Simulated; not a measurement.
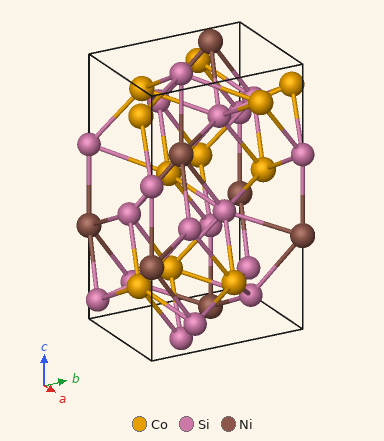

An orthographic ball-and-stick view of the structure, slightly off an axis. Thin lines show the conventional unit cell, with boundary atoms drawn in all their periodic places.

Co₃Si₄Ni, space group R3 (No. 146), a = 6.279 Å, b = 6.279 Å, c = 7.728 Å, α = 90.00°, β = 90.00°, γ = 120.00°. The initial geometry was a structure type filled with these elements by a generator (whether the compound takes this form wasn't checked). Earlier steps of the study may have refined or changed the cell and positions. A calculation with the program used it as input.

This one geometry was computed with an electronic-structure code (DFT, plane waves, PAW) at three levels of theory: r2SCAN, LDA and PBE.

Question: Which level gives the highest pressure at this volume, and what does that say about its equilibrium volume?

Answer: Highest: PBE (0.0 GPa), which points to the largest equilibrium volume. Lowest, with the smallest volume: LDA (-12.2 GPa). Levels within 0.5 GPa of each other can't be told apart.

Question: How does the band gap change with the level of theory?

Answer: All levels give a metal.

Question: Collect the results in a table.

Answer:
| level | cutoff (eV) | k-mesh of the run's cell | gap (eV) | pressure (GPa) |
| --- | --- | --- | --- | --- |
| r2SCAN | 500 | 12×12×12 | metal | -7.3 |
| LDA | 420 | 12×12×12 | metal | -12.2 |
| PBE | 420 | 12×12×12 | metal | 0.0 |

Gaps are taken on the k-mesh, the band path or extra points of each run.

Wall times with 8 atoms in the input: LDA single point, 2.7 min; PBE single point, 3.4 min; r2SCAN single point, 4.6 min. They ran on 4 threads of Intel Xeon at 2.7 GHz. Launch command: `dft run input.yaml --threads 4 --pin off --max-ram 8192MiB --backend cpu --events-out ev --progress --plain --runs-dir out`. Each time covers all that its run computed. The hosts were shared with other jobs. The program was a development build.
